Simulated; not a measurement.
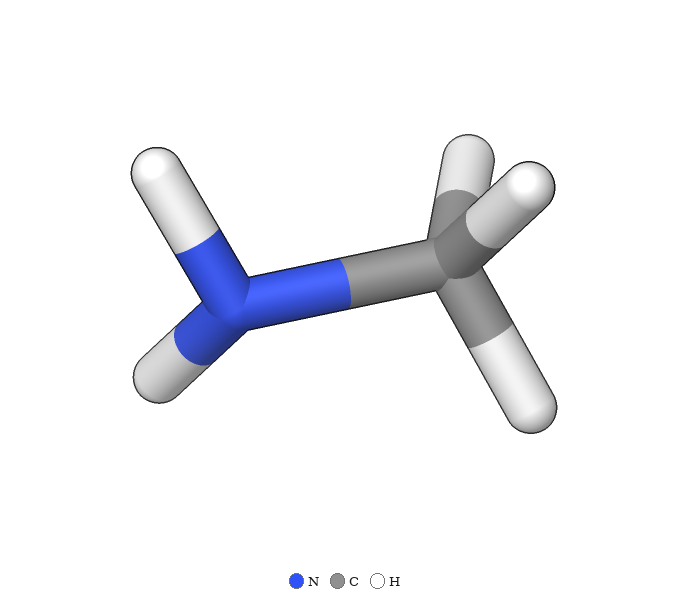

The computed structure is the end point of a PBE0-D4/def2-TZVP optimisation. Level of theory: RKS PBE0-D4/def2-TZVP.

Predict the main results.

The species is CH5N.
- dipole moment: 1.35 D
- dispersion correction: −4.4 kJ/mol

Cost: the PBE0-D4/def2-TZVP relaxation behind this (7 atoms in its input) took 1.4 s of wall time on 8 threads of Arm Neoverse V1. The host was shared with other jobs. The program was a development build.
